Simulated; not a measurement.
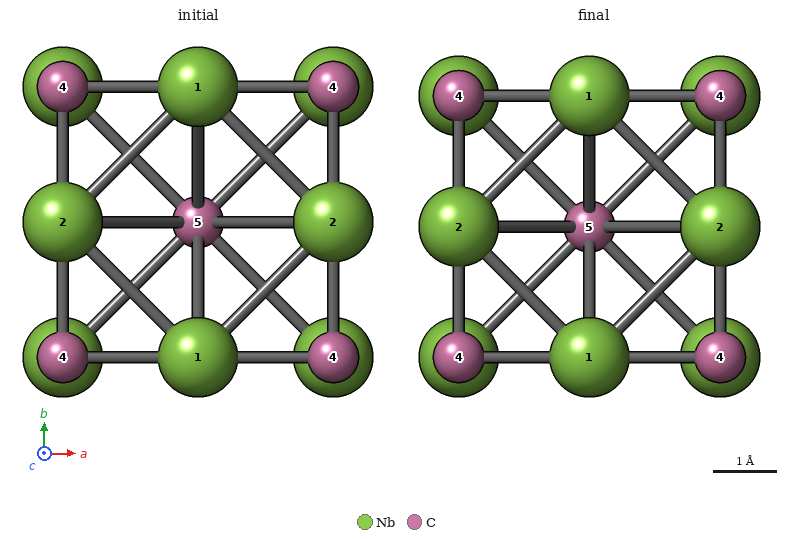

The structure of crystalline Nb$_{3}$C$_{2}$ (a generated structure, set up in Pm-3m) (coarse preliminary run) before (left) and after (right) a relaxation, at one scale.

The picture is a ball-and-stick view of the cell of the calculation, seen along the c axis.

Computed with DFT PBE, scalar-relativistic, plane waves, PAW. Settings: plane-wave cutoff 420 eV; k-point mesh 4 × 4 × 4; occupations gaussian; smearing width 0.1 eV; no spin polarisation; cell and atoms relaxed; force threshold 0.04 eV/Å; at most 70 steps.

**Summarise the run.**

After 3 accepted moves (4 points after the start) the energy has fallen by 0.414 eV per cell of the calculation. All forces vanish by symmetry, so only the cell relaxes. The pressure goes from −15.31 to −0.18 GPa. The SCF was repeated once at an unchanged geometry on a basis and grid sized afresh for the cell, which shifted the energy by 5.0 meV per cell of the calculation at most. No atom moves by more than 0.005 Å relative to the cell. The volume changes by −9.7 %, with a = b = c 4.325 → 4.180 Å (−3.4 %). Some distances before and after: Nb–Nb 3.059 → 2.956 Å, C–Nb 3.059 → 2.956 Å, C–Nb 2.163 → 2.090 Å. The space group stays Pm-3m (No. 221). Cost: 9.8 s on 1 thread of Intel(R) Xeon(R) Platinum 8488C (Sapphire Rapids), with other jobs on the host, peak memory 0.39 GiB.
